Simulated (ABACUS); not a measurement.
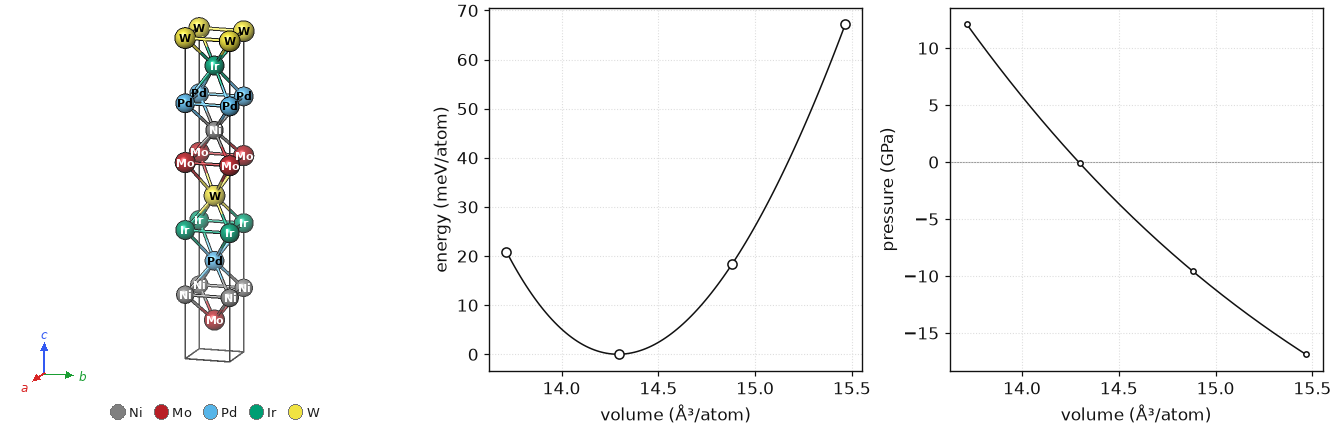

Plotted: energy and pressure against volume for NiMoIrPdW, space group I4mm (No. 107) (cell built by us, not taken from a database). The conventional cell is drawn beside the plot.

Structure:
```cif
data_structure
_symmetry_space_group_name_H-M 'P 1'
_symmetry_Int_Tables_number 1
_cell_length_a 9.9078
_cell_length_b 9.9078
_cell_length_c 9.9078
_cell_angle_alpha 164.103
_cell_angle_beta 164.103
_cell_angle_gamma 22.554
_cell_volume 72.95
loop_
_atom_site_label
_atom_site_type_symbol
_atom_site_fract_x
_atom_site_fract_y
_atom_site_fract_z
_atom_site_occupancy
Ni1 Ni 0.19862 0.19862 0.00000 1
Mo1 Mo 0.60922 0.60922 0.00000 1
Pd1 Pd 0.79310 0.79310 0.00000 1
Ir1 Ir 0.39944 0.39944 0.00000 1
W1 W 0.99565 0.99565 0.00000 1
```

Method: DFT in plane waves or numerical atomic orbitals with pseudopotentials, collinear spins; energies at scaled volumes of the given cell, shape and fractions fixed, counted from the fit's minimum, third-order Birch-Murnaghan fit (ABACUS 3.10.1). Level: BLYP with D3(BJ), collinear spin.

```json
{"setting": "k mesh", "value": "9×9×9"}
{"setting": "occupations", "value": "Fermi–Dirac"}
{"setting": "smearing width", "value": "0.05 eV"}
{"setting": "potentials", "value": "PseudoDojo NC SR 0.4.1 PBE standard"}
{"setting": "wave cutoff", "value": "1361 eV"}
{"setting": "density cutoff", "value": "5442 eV"}
{"setting": "program settings", "value": "basis DZP"}
```

Give the fitted equation-of-state parameters.

Answer. A third-order Birch–Murnaghan fit gives V0 = 14.29 Å³/atom, B0 = 264 GPa and B′ = 5.3.

How does the pressure vary with volume?

Answer. It falls from 12.08 GPa at volume 13.71 Å³/atom to −16.87 GPa at 15.47 Å³/atom, and changes sign near 14.29 Å³/atom.

Limits of the calculation: coarse k mesh; home made orbitals; shape and atomic fractions are frozen while scaling, which makes layered, chain and framework solids too stiff.

The computed values:

```json
{"volume (Å³/atom)": "13.71", "energy (meV/atom)": "20.91", "pressure (GPa)": "12.08"}
{"volume (Å³/atom)": "14.30", "energy (meV/atom)": "0.00", "pressure (GPa)": "-0.11"}
{"volume (Å³/atom)": "14.88", "energy (meV/atom)": "18.41", "pressure (GPa)": "-9.58"}
{"volume (Å³/atom)": "15.47", "energy (meV/atom)": "67.16", "pressure (GPa)": "-16.87"}
```

Time and hardware: 4 of the runs behind this (BLYP+D3(BJ) equation of state; inputs of 5 atoms) took 5.8 to 6.5 min of wall time each, on 4 MPI ranks of Intel Xeon 6975P-C (Granite Rapids). The hosts were shared, so the times are rough.
